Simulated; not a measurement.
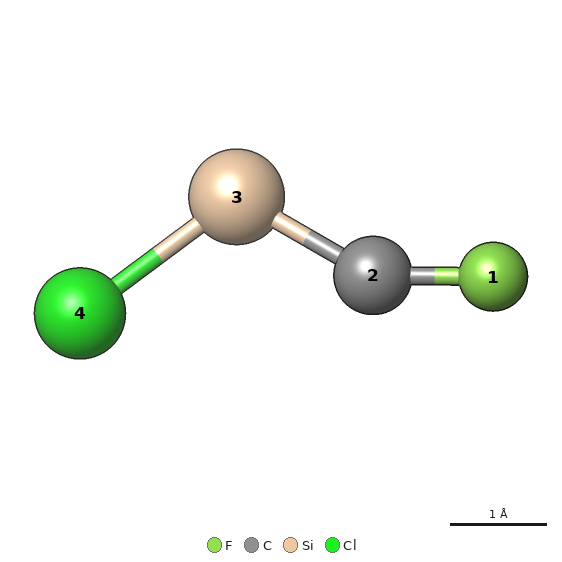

Orthographic view. Depth is shown by fading: the farther an atom, the more it takes the colour of the background. The geometry was computed by an optimisation with PBE0-D4/def2-TZVP. No frequency run is at hand to confirm it as a minimum.

Give the geometry as a Z-matrix, atoms in numerical order, with these reference atoms: 2 to 1; 3 to 2, 1; 4 to 3, 2, 1.

```
F  
C    1   1.269
Si   2   1.709   1   150.0
Cl   3   2.060   2   110.6   1   180.0
```

Time and hardware: the PBE0-D4/def2-TZVP run behind this (4 atoms in its input) took 11 s on 2 threads of Intel Xeon 6975P-C. The host was shared with other jobs. The program was a development build.
